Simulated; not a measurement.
# Ga$_{2}$AsP: what the fields show

Input file:

```
crystal:
  lattice:
    - [3.9759865911, 0.0, 0.0]
    - [0.0, 3.9759865911, 0.0]
    - [0.0, 0.0, 5.625470866]
  atoms:
    - { symbol: Ga, position: [0.5, 0.0, 0.7409493064] }
    - { symbol: Ga, position: [0.0, 0.5, 0.2590506936] }
    - { symbol: P, position: [0.0, 0.0, 0.5] }
    - { symbol: As, position: [0.5, 0.5, 0.0] }
basis:
  ecutwfc: 420
kpoints:
  mp_grid: { grid: [8, 8, 6] }
hamiltonian:
  xc: pbe
scf:
  occupations: { method: fixed }
output:
  forces: true
  stress: true
  eigenvalues: true
  write_density: true
  write_potential: true
  elf: true
  volumetric_format: npy
relax:
  adjacent_minimum: "off"
  f_tol: 0.001
  max_steps: 60
  cell: { stress_tol: 0.01 }
```

Run with:

```sh
dft run input.yaml --threads 1 --pin off --max-ram 2560MiB --backend cpu --events-out ev --progress --plain --runs-dir out
```

Below, planes, directions and counts refer to the conventional cell (a = 3.98 Å, b = 3.98 Å, c = 5.63 Å, α = 90.00°, β = 90.00°, γ = 90.00°).

The fields are those of the relaxed geometry.

Space group P-4m2; a structure generated by program, which may or may not match a known phase.

Theory: DFT PBE, scalar-relativistic, plane waves, PAW.

Core electrons are frozen (PAW), and the valence fields are smoothed inside the atomic spheres.

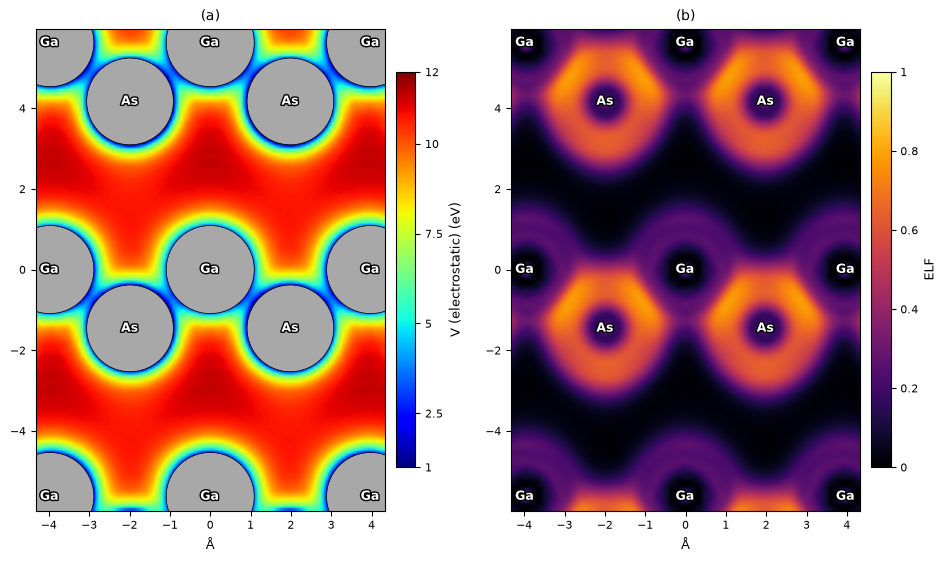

Figure 1. (a) electrostatic potential energy of an electron; (b) electron localisation function on the (010) plane of the conventional cell. Grey discs cover the atomic cores in the potential map.

What does the map show?

Answer. Atoms in the plane: Ga and As. Ga–As (2.46 Å): the ELF peaks at about 0.80 between the atoms; localised, covalent bonding. Outside the cores the potential energy rises away from the atoms and is highest about 2.4 Å from the nearest atoms; its zero is arbitrary.

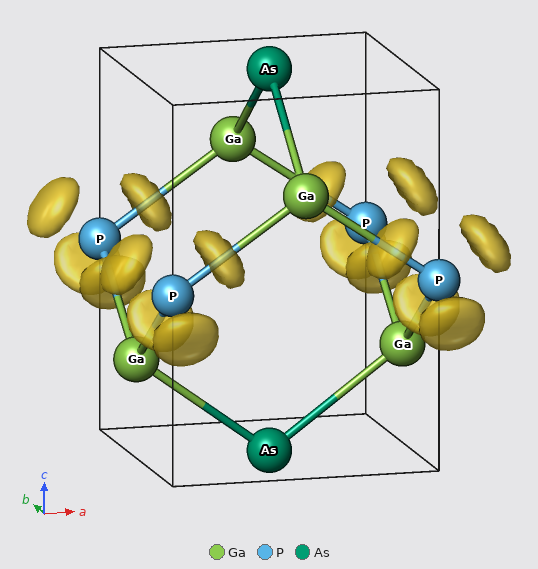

Figure 2. Isosurface of the electron localisation function at 0.85 (yellow), seen slightly off an axis. Core shells and regions of very low density are left out. Sticks mark near contacts.

What do the ELF domains correspond to?

Answer. The surface consists of four lobes of the valence shell of P pointing towards Ga (polar bonds), counted in one cell of 4 atoms. Any copies at cell faces, edges or corners count once.


Ga–P (2.41 Å): the ELF peaks at about 0.90 in the valence shell of P, 0.9 Å from its nucleus, and is about 0.75 at the midpoint.

Does the calculation make it a metal, or give it a gap?

Answer. It is gapped, with a Kohn–Sham gap of 0.81 eV on the k-point mesh (the band edges may lie off the mesh, which would make the gap smaller).

Timing: the PBE cell relaxation behind this (4 atoms in its input) needed 64 s (wall time) on one thread of AMD EPYC 7R43 (Zen 3), with a peak memory of 0.47 GiB. The host was shared with other jobs. The program was a development build.
